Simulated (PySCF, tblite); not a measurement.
**C6H8F2GeO: geometry, infrared bands and NMR shifts**

What infrared bands and NMR shifts should C6H8F2GeO (`FC/[C]([GeH2][F])=C1\C=CCO1`) show?

The runs use tblite 0.8.0 and PySCF 2.14.0, with density-fitted response routines of our own; the level of theory stands in each step. All values are computed, except where a source is named. Atoms are numbered from 0 throughout.

## 1. Starting geometry

18 atoms, charge 0, multiplicity 1; geometry from: force field or distance geometry start.

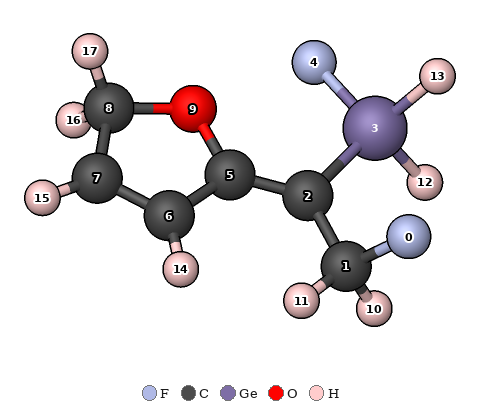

As it starts; fluorine light blue, carbon dark grey, germanium purple, oxygen red, hydrogen pink, atoms numbered.

## 2. Optimising the geometry with GFN2-xTB

The job: settings as JSON, then the geometry in Å.

```
{"job": {"kind": "relax", "xc": "GFN2-xTB", "basis": "xTB"}, "charge": 0, "multiplicity": 1}
F     -2.447400    -1.653200    -1.026100
C     -1.565500    -1.608800     0.037000
C     -0.979700    -0.245700     0.094600
Ge    -2.158800     1.267500     0.328000
F     -1.252600     2.730000     0.722600
C      0.310300    -0.003700    -0.035300
C      1.362400    -0.971100    -0.226800
C      2.540000    -0.364500    -0.299700
C      2.288700     1.085700    -0.161500
O      0.879200     1.262600     0.008500
H     -2.148500    -1.804200     0.967500
H     -0.788700    -2.406400    -0.105500
H     -3.134400     1.030600     1.520400
H     -3.022500     1.538500    -0.915500
H      1.211300    -2.033300    -0.288300
H      3.473000    -0.881900    -0.434900
H      2.722000     1.446600     0.819800
H      2.702700     1.617600    -1.016400
```

Command:

```sh
> OMP_NUM_THREADS=1 python probes_run.py task.json out
```

This one command runs all jobs of the session in turn.

Log:

```text
step      E/eV     max force
  0    -880.99927    1.678
  1    -881.11904    0.999
  2    -881.17969    0.771
  3    -881.23257    0.581
  4    -881.26629    0.395
  5    -881.27964    0.327
  6    -881.29260    0.327
  7    -881.30109    0.217
  8    -881.30804    0.205
  9    -881.31274    0.158
 10    -881.31709    0.184
 11    -881.32024    0.168
 12    -881.32296    0.179
 13    -881.32541    0.131
 14    -881.32736    0.092
 15    -881.32875    0.090
 16    -881.32990    0.089
 17    -881.33105    0.092
 18    -881.33222    0.099
 19    -881.33335    0.078
 20    -881.33435    0.078
 21    -881.33522    0.079
 22    -881.33602    0.070
 23    -881.33682    0.078
 24    -881.33770    0.099
 25    -881.33864    0.103
 26    -881.33946    0.069
 27    -881.34007    0.052
 28    -881.34060    0.057
 29    -881.34121    0.063
 30    -881.34191    0.074
 31    -881.34256    0.054
 32    -881.34303    0.051
 33    -881.34341    0.054
 34    -881.34384    0.058
 35    -881.34447    0.081
 36    -881.34542    0.097
 37    -881.34680    0.103
 38    -881.34862    0.113
 39    -881.35089    0.150
 40    -881.35354    0.159
 41    -881.35657    0.146
 42    -881.36018    0.167
 43    -881.36425    0.180
 44    -881.36747    0.176
 45    -881.35949    0.524
 46    -881.37207    0.123
 47    -881.37425    0.111
 48    -881.37775    0.376
 49    -881.38463    0.144
 50    -881.38772    0.151
 51    -881.38575    0.522
 52    -881.39800    0.122
 53    -881.40143    0.116
 54    -881.40372    0.423
 55    -881.40988    0.161
 56    -881.41280    0.156
 57    -881.42210    0.334
 58    -881.42745    0.167
 59    -881.43138    0.133
 60    -881.43925    0.249
 61    -881.44321    0.178
 62    -881.44838    0.169
 63    -881.45417    0.140
 64    -881.45811    0.176
 65    -881.46235    0.211
 66    -881.46631    0.255
 67    -881.46964    0.159
 68    -881.47340    0.230
 69    -881.47769    0.146
 70    -881.48235    0.101
 71    -881.48477    0.163
 72    -881.48796    0.202
 73    -881.49177    0.157
 74    -881.49455    0.123
 75    -881.49671    0.109
 76    -881.49838    0.086
 77    -881.49980    0.171
 78    -881.50094    0.083
 79    -881.50189    0.059
 80    -881.50272    0.060
 81    -881.50323    0.053
 82    -881.50410    0.048
 83    -881.50457    0.045
 84    -881.50496    0.043
 85    -881.50528    0.039
 86    -881.50559    0.039
 87    -881.50581    0.040
 88    -881.50599    0.033
 89    -881.50616    0.036
 90    -881.50636    0.033
 91    -881.50654    0.026
 92    -881.50665    0.020
 93    -881.50670    0.013
 94    -881.50674    0.013
 95    -881.50677    0.011
 96    -881.50679    0.013
 97    -881.50683    0.014
 98    -881.50688    0.021
 99    -881.50695    0.026
100    -881.50705    0.025
101    -881.50716    0.029
102    -881.50726    0.026
103    -881.50735    0.023
104    -881.50746    0.023
105    -881.50757    0.021
106    -881.50767    0.027
107    -881.50775    0.030
108    -881.50782    0.026
109    -881.50788    0.018
110    -881.50794    0.014
111    -881.50797    0.011
112    -881.50799    0.010
113    -881.50801    0.009
```

Step by step: (not every step is listed)

| step | energy from step 0 (eV) | largest force (eV/Å) |
| --- | --- | --- |
| 0 | 0.0000 | 1.6783 |
| 1 | -0.1198 | 0.9990 |
| 2 | -0.1804 | 0.7710 |
| 3 | -0.2333 | 0.5810 |
| 4 | -0.2670 | 0.3947 |
| 5 | -0.2804 | 0.3268 |
| 6 | -0.2933 | 0.3275 |
| 7 | -0.3018 | 0.2167 |
| 8 | -0.3088 | 0.2050 |
| 18 | -0.3329 | 0.0990 |
| 28 | -0.3413 | 0.0568 |
| 38 | -0.3493 | 0.1129 |
| 48 | -0.3785 | 0.3756 |
| 58 | -0.4282 | 0.1672 |
| 68 | -0.4741 | 0.2302 |
| 78 | -0.5017 | 0.0832 |
| 88 | -0.5067 | 0.0334 |
| 98 | -0.5076 | 0.0210 |
| 108 | -0.5086 | 0.0257 |
| 109 | -0.5086 | 0.0185 |
| 110 | -0.5087 | 0.0141 |
| 111 | -0.5087 | 0.0112 |
| 112 | -0.5087 | 0.0104 |
| 113 | -0.5087 | 0.0094 |

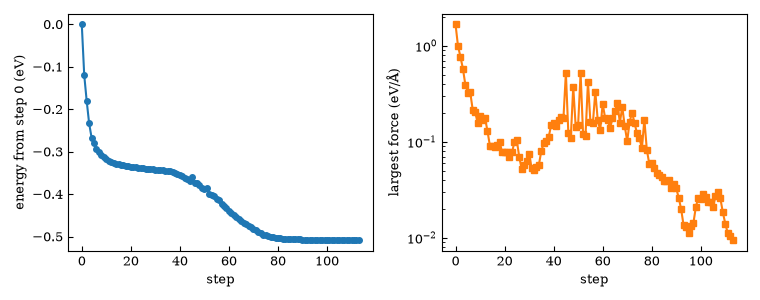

Energy and force, step by step.

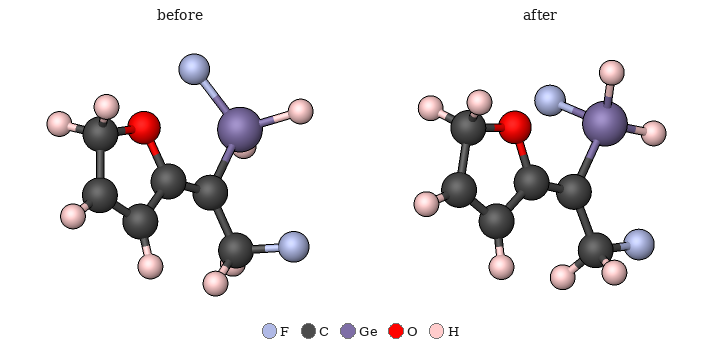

Before and after, at one scale.

Distances of close pairs at the start and the end, largest changes first:

| bond | before (Å) | after (Å) | change (Å) |
| --- | --- | --- | --- |
| Ge3–H12 | 1.559 | 1.497 | -0.062 |
| Ge3–H13 | 1.538 | 1.500 | -0.038 |
| C8–H16 | 1.132 | 1.098 | -0.034 |
| C1–H11 | 1.122 | 1.098 | -0.025 |
| C5–O9 | 1.389 | 1.368 | -0.021 |
| C2–Ge3 | 1.932 | 1.953 | +0.020 |
| C2–C5 | 1.319 | 1.338 | +0.020 |
| C1–H10 | 1.115 | 1.097 | -0.019 |

The next job starts from the end point, and lists it.

## 3. Infrared spectrum with GFN2-xTB

The job: settings as JSON, then the geometry in Å.

```
{"job": {"kind": "ir", "xc": "GFN2-xTB", "basis": "xTB"}, "charge": 0, "multiplicity": 1}
F     -2.980579    -1.523340     0.302347
C     -1.617226    -1.675853     0.183710
C     -0.996786    -0.325679     0.039776
Ge    -2.096753     1.286655     0.102266
F     -1.720140     2.023968     1.653594
C      0.319827    -0.128153    -0.098161
C      1.445463    -1.045037    -0.128161
C      2.561363    -0.325658    -0.244985
C      2.200654     1.124377    -0.301141
O      0.787738     1.150633    -0.227294
H     -1.282289    -2.198668     1.087686
H     -1.449718    -2.311751    -0.695092
H     -3.574469     1.074827     0.211412
H     -1.678868     2.362442    -0.856256
H      1.347146    -2.110700    -0.058334
H      3.577627    -0.667654    -0.291430
H      2.619944     1.691076     0.541025
H      2.528307     1.604833    -1.232616
```

Log:

```text
mode    cm-1     km/mol
  1      33.9      5.88
  2      40.0      2.47
  3      81.5      2.61
  4     105.2      2.56
  5     142.8      5.97
  6     152.8     10.10
  7     158.3     14.94
  8     286.2      2.83
  9     313.1     17.56
 10     354.2     19.50
 11     369.4      5.21
 12     464.3    125.11
 13     474.8     79.86
 14     544.8      7.88
 15     584.4      3.31
 16     593.9      3.80
 17     677.9    113.11
 18     745.0      5.98
 19     772.3    245.47
 20     774.0     21.86
 21     789.0     12.18
 22     862.8      0.39
 23     940.0     25.35
 24     956.1      3.52
 25     975.3      4.91
 26     979.0     14.77
 27    1024.6    109.75
 28    1041.5      7.29
 29    1089.1     17.01
 30    1128.0      1.71
 31    1149.2     82.21
 32    1181.7     33.60
 33    1190.8      3.19
 34    1282.2      2.01
 35    1288.3     59.38
 36    1301.4      3.62
 37    1433.1      0.99
 38    1446.0      7.68
 39    1621.0     20.69
 40    1676.8    108.79
 41    1961.5    205.75
 42    2026.5    432.37
 43    2872.9     18.48
 44    2896.9     32.66
 45    2910.4     47.98
 46    2914.9     26.87
 47    3150.8      5.29
 48    3169.5     19.60
```

Which atoms move in the most intense modes:

| cm⁻¹ | km/mol | atoms |
| --- | --- | --- |
| 464 | 125.1 | F4 74 %, Ge3 19 % |
| 678 | 113.1 | H12 50 %, H13 44 % |
| 772 | 245.5 | H12 45 %, H13 44 % |
| 1025 | 109.8 | C1 48 %, F0 31 % |
| 1149 | 82.2 | C2 24 %, O9 21 %, C5 19 %, C1 12 % |
| 1677 | 108.8 | C5 52 %, C2 42 % |
| 1962 | 205.8 | H13 72 %, H12 27 % |
| 2026 | 432.4 | H12 71 %, H13 27 % |

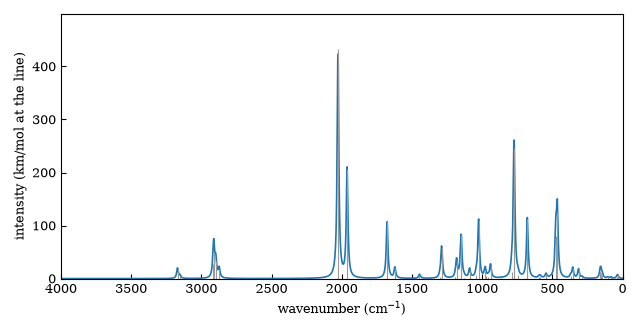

The infrared spectrum from these modes, unscaled. Lines are broadened to a width of 14 cm⁻¹ (Lorentzian).

## 4. Shielding tensors: PBE0/pcSseg-1

Settings changed since step 3:

```diff
@@ -1,2 +1,2 @@
-{"job": {"kind": "ir", "xc": "GFN2-xTB", "basis": "xTB"}, "charge": 0, "multiplicity": 1}
+{"job": {"kind": "nmr", "xc": "PBE0", "basis": "pcSseg-1"}, "charge": 0, "multiplicity": 1}
 F     -2.980579    -1.523340     0.302347
```

Method: GIAO PBE0/pcSseg-1 NMR shielding, non-relativistic, gas phase.

Log:

```text
coarse grid: 74056 points
cycle   1  E = -2584.0918116993  dE =  8.911e-01  |g| = 1.224e+00  |ddm| = 4.195e+00
cycle   2  E = -2583.8765604531  dE =  2.153e-01  |g| = 1.692e+00  |ddm| = 1.956e+00
cycle   3  E = -2584.2584819804  dE = -3.819e-01  |g| = 2.423e-01  |ddm| = 1.299e+00
cycle   4  E = -2584.2665629802  dE = -8.081e-03  |g| = 8.383e-02  |ddm| = 2.018e-01
cycle   5  E = -2584.2674894547  dE = -9.265e-04  |g| = 3.004e-02  |ddm| = 8.238e-02
cycle   6  E = -2584.2677084420  dE = -2.190e-04  |g| = 7.754e-03  |ddm| = 3.450e-02
cycle   7  E = -2584.2677215325  dE = -1.309e-05  |g| = 2.031e-03  |ddm| = 7.613e-03
cycle   8  E = -2584.2677221953  dE = -6.628e-07  |g| = 5.522e-04  |ddm| = 1.992e-03
final grid: 157680 points
cycle   9  E = -2584.2677026178  dE = -1.520e-08  |g| = 8.391e-04  |ddm| = 2.655e-03
cycle  10  E = -2584.2677023862  dE =  2.315e-07  |g| = 1.341e-03  |ddm| = 1.965e-03
cycle  11  E = -2584.2677027559  dE = -3.697e-07  |g| = 8.750e-05  |ddm| = 1.212e-03
cycle  12  E = -2584.2677027575  dE = -1.555e-09  |g| = 1.580e-05  |ddm| = 7.912e-05
cycle  13  E = -2584.2677027575  dE = -4.047e-11  |g| = 7.416e-06  |ddm| = 1.848e-05
converged SCF energy = -2584.2677027575

GIAO shielding tensors (ppm)
atom      isotropic    diamagn.    paramagn.     s11        s22        s33       span
  0 F      412.937     470.220     -57.283    368.705    396.559    473.549    104.844
  1 C      102.478     241.055    -138.578     67.866     84.201    155.365     87.499
  2 C       76.506     266.159    -189.653      6.805     88.302    134.411    127.606
  3 Ge    1348.226    2752.605   -1404.379   1243.961   1275.602   1525.115    281.153
  4 F      414.080     477.080     -63.000    377.967    396.381    467.891     89.924
  5 C       15.962     252.789    -236.827    -75.217     49.810     73.294    148.512
  6 C       58.842     254.247    -195.405    -46.001     69.614    152.914    198.916
  7 C       38.725     260.440    -221.715    -67.361     41.201    142.335    209.695
  8 C      106.682     242.391    -135.709     78.087     94.932    147.028     68.941
  9 O      186.567     400.738    -214.172     89.611    210.674    259.414    169.803
 10 H       25.981      28.993      -3.012     21.308     27.128     29.507      8.199
 11 H       26.130      28.788      -2.659     21.248     27.364     29.776      8.528
 12 H       26.093      27.705      -1.612     19.416     21.965     36.898     17.482
 13 H       25.944      28.390      -2.446     20.336     21.107     36.389     16.053
 14 H       25.382      32.923      -7.541     23.525     24.381     28.239      4.714
 15 H       24.925      30.581      -5.656     23.998     24.390     26.387      2.390
 16 H       26.392      27.756      -1.364     21.841     25.259     32.076     10.236
 17 H       26.492      27.586      -1.094     21.984     25.190     32.301     10.317
```

Run time: 2.2 min. Hardware: 1 thread of Arm Neoverse N1, shared host; peak memory 1.1 GiB.

Shifts follow as δ = σ(reference) − σ, with reference shieldings (ppm) from runs at the same level and on the same kind of geometry: ¹H TMS 31.72, ¹³C TMS 186.9, ¹⁹F CFCl3 170.9, ¹⁷O H2O 336.1, ⁷³Ge GeMe4 1331. The references are single molecules in the gas phase, so shifts against H2O, NH3, PH3, H3PO4 or CFCl3 are not on the usual liquid scales and can be off by tens of ppm. Atoms listed in one row are averaged.

| atoms | environment | σ (ppm) | δ (ppm) |
| --- | --- | --- | --- |
| C5 | alkene carbon bearing oxygen | 16.0 | 171.0 |
| C7 | alkene CH | 38.7 | 148.2 |
| C6 | alkene CH | 58.8 | 128.1 |
| C2 | β carbon of an enol-ether or enamine type C=C | 76.5 | 110.4 |
| C1 | allylic sp3 CH2 bonded to F | 102.5 | 84.4 |
| C8 | allylic sp3 CH2 bonded to O | 106.7 | 80.2 |
| H15 | hydrogen on an alkene CH | 24.93 | 6.79 |
| H14 | hydrogen on an alkene CH | 25.38 | 6.34 |
| H12, H13 | hydrogen on a germanium bonded to C, F | 26.02 | 5.70 |
| H10, H11 | hydrogen on an allylic sp3 CH2 bonded to F | 26.06 | 5.66 |
| H16, H17 | hydrogen on an allylic sp3 CH2 bonded to O | 26.44 | 5.28 |
| F0 | fluorine on an sp3 carbon | 412.9 | -242.0 |
| F4 | fluorine bonded to Ge | 414.1 | -243.1 |
| Ge3 | germanium bonded to C, F, 2 H | 1348 | -17 |
| O9 | ether oxygen | 186.6 | 149.5 |

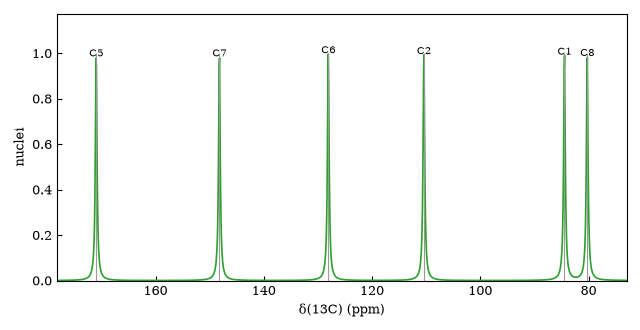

¹³C lines at the computed shifts, without couplings. Lines are broadened to a width of 0.36 ppm (Lorentzian).

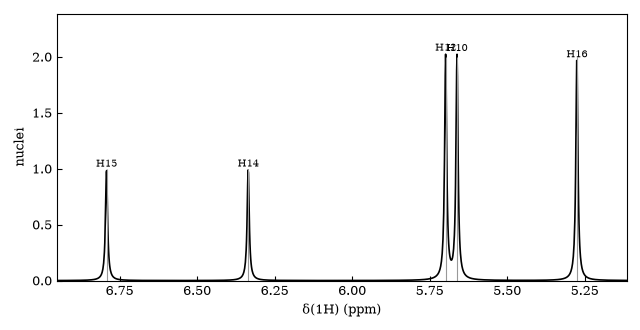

¹H lines at the computed shifts, without couplings. Lines are broadened to a width of 0.01 ppm (Lorentzian).

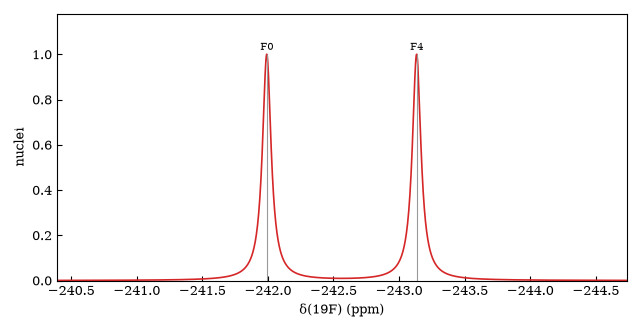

¹⁹F lines at the computed shifts, without couplings. Lines are broadened to a width of 0.08 ppm (Lorentzian).

The run also stored atomic charges by several schemes (e):

| atoms | Mulliken | IAO | Hirshfeld | ESP fit |
| --- | --- | --- | --- | --- |
| F0 | -0.34 | -0.33 | -0.11 | -0.23 |
| C1 | 0.30 | 0.05 | 0.02 | 0.10 |
| C2 | -0.78 | -0.36 | -0.15 | -0.28 |
| Ge3 | 0.91 | 0.95 | 0.40 | 0.56 |
| F4 | -0.52 | -0.55 | -0.28 | -0.36 |
| C5 | 0.38 | 0.21 | 0.07 | 0.26 |
| C6 | -0.08 | -0.19 | -0.05 | -0.27 |
| C7 | -0.19 | -0.14 | -0.03 | -0.13 |
| C8 | 0.15 | -0.06 | 0.02 | 0.12 |
| O9 | -0.50 | -0.33 | -0.09 | -0.28 |

IAO charges:

F0 -0.33; C1 0.05; C2 -0.36; Ge3 0.95; F4 -0.55; C5 0.21; C6 -0.19; C7 -0.14; C8 -0.06; O9 -0.33; H10 0.15; H11 0.14; H12 -0.10; H13 -0.10; H14 0.17; H15 0.17; H16 0.16; H17 0.16

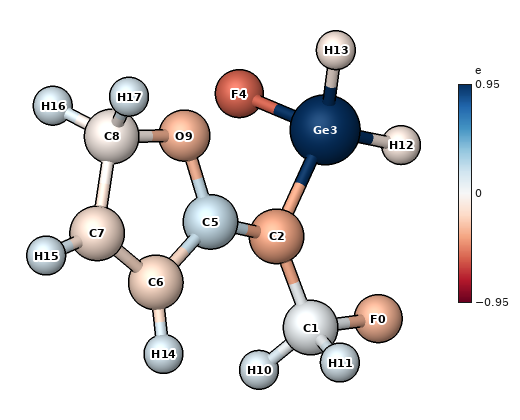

IAO charges, as colours on the atoms.

Mayer bond orders: F0–C1 0.88, C1–C2 1.06, C2–Ge3 0.82, Ge3–F4 0.79, C2–C5 1.54, C5–C6 1.07, C6–C7 1.78, C7–C8 1.05, C8–O9 0.91, O9–C5 1.02.

Ring of atoms C5, C6, C7, C8, O9: NICS(0) -4.0, NICS(1) -3.9, NICS(1)zz -6.1 ppm (means of both faces).

Orbitals, density, ELF and potential are computed afterwards from the orbital file.

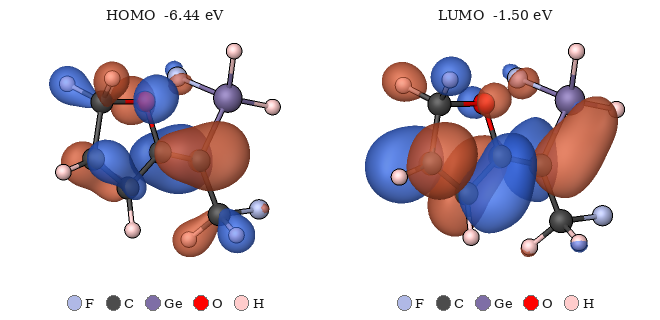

Frontier orbitals at PBE0/pcSseg-1; each surface holds 70 % of the orbital's density, blue and red mark the sign.

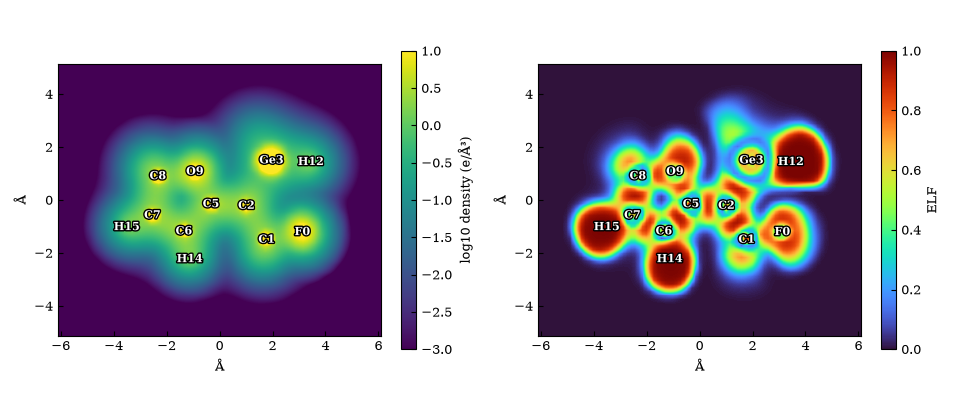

Density (left) and ELF (right) in a plane through or near 12 of the atoms.

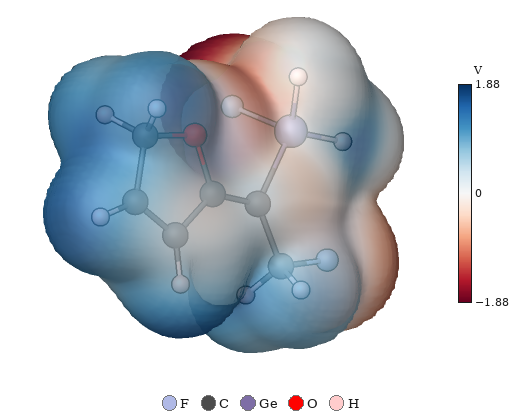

The potential that a unit positive charge feels on the 0.002 e/bohr³ surface, from -1.88 V near F4 to 1.53 V near H14.

## 5. Results

```
                                                              quantity                                       value
                             strongest single infrared mode (GFN2-xTB)                       2026 cm⁻¹, 432 km/mol
                                          zero-point energy (GFN2-xTB)                               75.7 kcal/mol
                                ¹³C shifts against TMS (PBE0/pcSseg-1)  171.0, 148.2, 128.1, 110.4, 84.4, 80.2 ppm
¹H shifts against TMS (PBE0/pcSseg-1, means over atoms taken as alike)            6.79, 6.34, 5.70, 5.66, 5.28 ppm
                              ¹⁹F shifts against CFCl3 (PBE0/pcSseg-1)                          -242.0, -243.1 ppm
                             ⁷³Ge shifts against GeMe4 (PBE0/pcSseg-1)                                     -17 ppm
                                ¹⁷O shifts against H2O (PBE0/pcSseg-1)                                   149.5 ppm
                                 surface potential, least and greatest                          -1.88 V and 1.53 V
```

What this shows: Relaxing lowered the energy by 0.509 eV in 113 steps; the close pair that moved most is Ge3–H12, from 1.559 to 1.497 Å. All 48 modes are real, so the xTB geometry is a minimum. The strongest single mode, at 2026 cm⁻¹, moves mainly H12. Unscaled tight-binding wavenumbers are off by several per cent, some by more. Its intensities can rank the bands wrongly. At PBE0/pcSseg-1: The largest span, 281 ppm, is at Ge3, where the paramagnetic term is -1404 ppm. At PBE0/pcSseg-1, counted by nearest atom on the grid, the HOMO lies on C2 38 %; O9 15 %, the LUMO on C7 26 %; C2, C6 about 15 % each. Spin-orbit coupling is left out, which matters for shieldings and couplings at and beside the heavy atoms.
